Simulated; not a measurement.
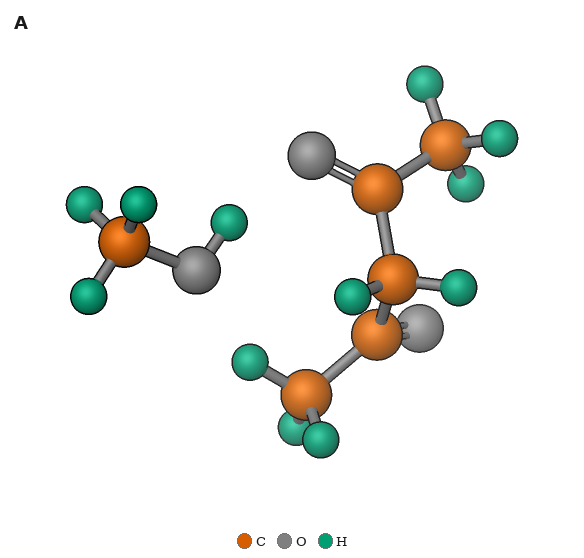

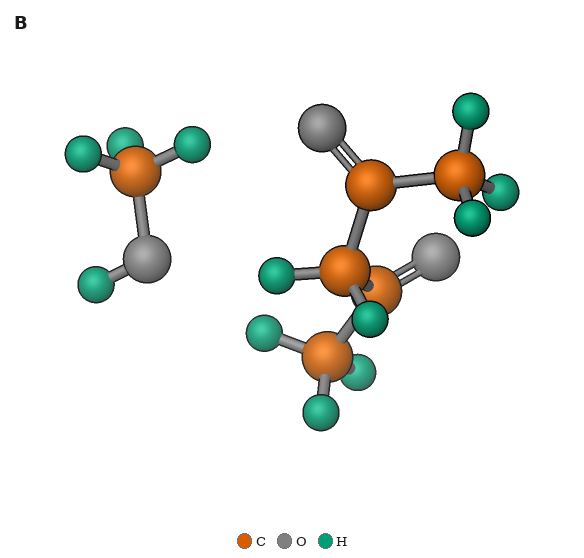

2 stationary structures of one formula. Geometries: PBE0-D4/def2-TZVP. Electronic energies: PBE0-D4/def2-TZVP, without zero-point energy. No frequency run is at hand to confirm each as a minimum.

Question: How are they related?

Answer: They are conformers of C6H12O3: `CC(=O)CC(C)=O.CO`.

Question: Which is lowest in energy, and by how much?

Answer: A is lowest; B lies 0.200 eV above it.

Timing: of two timed runs behind this (PBE0-D4/def2-TZVP relaxation), the shorter took 2.8 min of wall time and the longer 10 min, on one NVIDIA H100 GPU, with 4 threads (processor not recorded). Some shared GPUs; development build.
